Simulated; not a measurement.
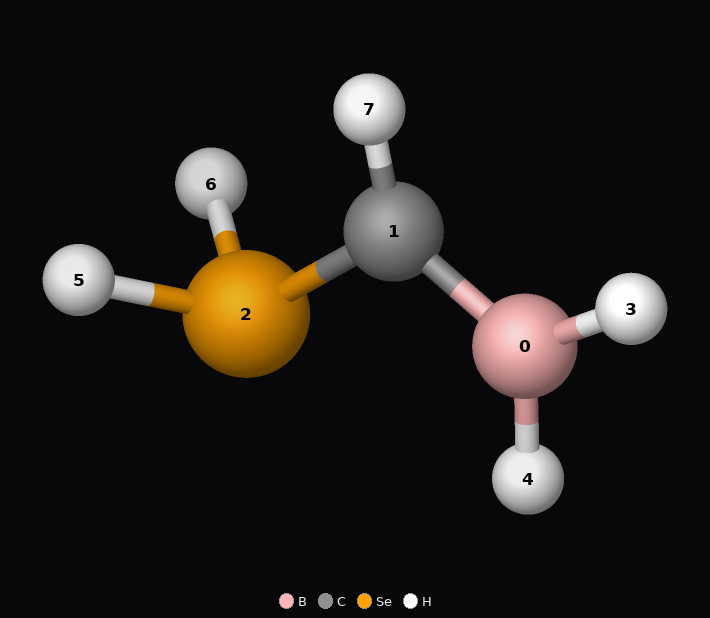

The structure as it stands in the input. Atoms are numbered from 0, in the order of the input.

Input file:

```yaml
crystal:
  periodic: [false, false, false]
  atoms:
    - {symbol: B, position_ang: [-1.148057, -0.271030, -0.840216]}
    - {symbol: C, position_ang: [-0.048486, -0.483139, 0.126264]}
    - {symbol: Se, position_ang: [1.001706, 1.028710, 0.326644]}
    - {symbol: H, position_ang: [-1.926719, -1.179853, -1.077143]}
    - {symbol: H, position_ang: [-1.287435, 0.806244, -1.406361]}
    - {symbol: H, position_ang: [1.219892, 1.246097, 1.819475]}
    - {symbol: H, position_ang: [2.459682, 0.587708, 0.277543]}
    - {symbol: H, position_ang: [0.241187, -1.357082, 0.727499]}
basis:
  gaussian: {orbitals: def2-TZVP}
hamiltonian: {xc: pbe0, dispersion: d4}
relax: {f_tol: 0.005, max_steps: 200}
```

It was started with:

```sh
dft run in.yaml --threads 2 --pin off --events-out ev --progress --plain --max-ram 4352MiB
```

What the program printed (its end):

```
981 factors; their error is unknown
mean field -67132.47357340 eV, -2467.0728997976 hartree, gradient 5.9e-6 eV, S^2 0.000000; 1 other end points of the search recorded, 0 dependent functions left out
the calculation of the forces begins
reference -67132.47360465 eV, -2467.0729009459 hartree; 25, 25 occupied and 115, 115 virtual orbitals, 981 factors
Total energy: -67132.59050215 eV, -2467.0771968499 hartree
Atom 0 at    -1.137681    -0.270555    -0.832704 Å, force     0.000895     0.001735     0.000110 eV/Å
Atom 1 at    -0.046174    -0.464909     0.122647 Å, force    -0.000490    -0.000490    -0.000093 eV/Å
Atom 2 at     1.006477     1.025715     0.333712 Å, force    -0.000067     0.000180     0.000176 eV/Å
Atom 3 at    -1.900406    -1.167796    -1.062877 Å, force     0.000205    -0.000298     0.000291 eV/Å
Atom 4 at    -1.278761     0.786131    -1.392876 Å, force    -0.000334    -0.000520    -0.000337 eV/Å
Atom 5 at     1.197628     1.222791     1.805261 Å, force     0.000095    -0.000237    -0.000348 eV/Å
Atom 6 at     2.430717     0.570049     0.265156 Å, force    -0.000529    -0.000070     0.000021 eV/Å
Atom 7 at     0.239971    -1.323769     0.715385 Å, force     0.000225    -0.000300     0.000183 eV/Å
Dipole moment:     0.787672     0.346270     0.483648 e Å
```

The PBE0-D4/def2-TZVP run behind this (8 atoms in its input) needed 22 s of wall time on 2 threads of Arm Neoverse V2. The host was shared with other jobs. The program was a development build.
